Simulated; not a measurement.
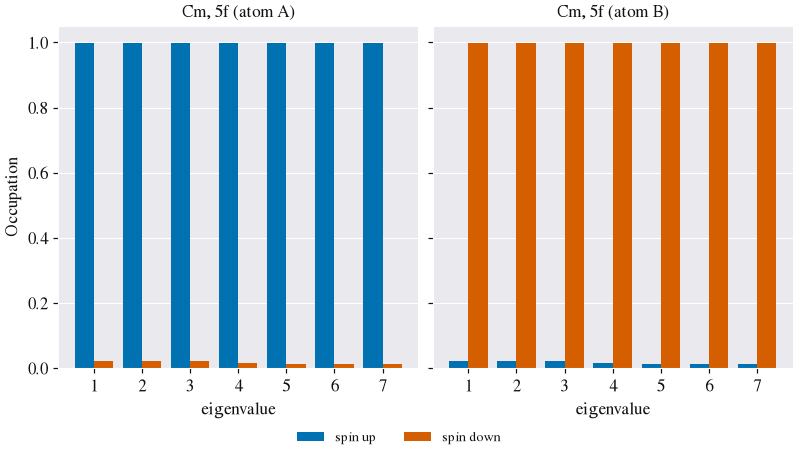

Eigenvalues of the local occupation matrix of the f shell, one panel for each unlike atom (Löwdin-orthogonalised atomic projectors).

The material is CmPd3, space group Pm-3m (No. 221), 8 atoms in the cell, AuCu3 type.

Method: DFT PBE+U, scalar-relativistic, plane waves, PAW, Ueff = 4 eV on Cm f, spin-polarised, 4×4×2 k mesh, Gaussian smearing of 0.05 eV.

> How many states of the shell are filled, counting eigenvalues over 0.6?

Counting eigenvalues over 0.6 as filled, Cm (atom A) has 7 filled f states (f⁷), 7 up and 0 down; the eigenvalues sum to 7.1; Cm (atom B) has 7 filled f states (f⁷), 0 up and 7 down; the eigenvalues sum to 7.1.

The run may have settled in a state above the lowest, so this need not be the ground state. The k mesh is coarse for this system. Spin-orbit coupling is left out, which matters for Cm.

A run of the PBE+U single point behind this (8 atoms in its input) took 17 s on 2 threads (processor not recorded). Launch command: `dft run input.yaml --threads 2 --pin off --max-ram 2662MiB --backend cpu --events-out ev --progress --plain --runs-dir out`. The program was a development build.
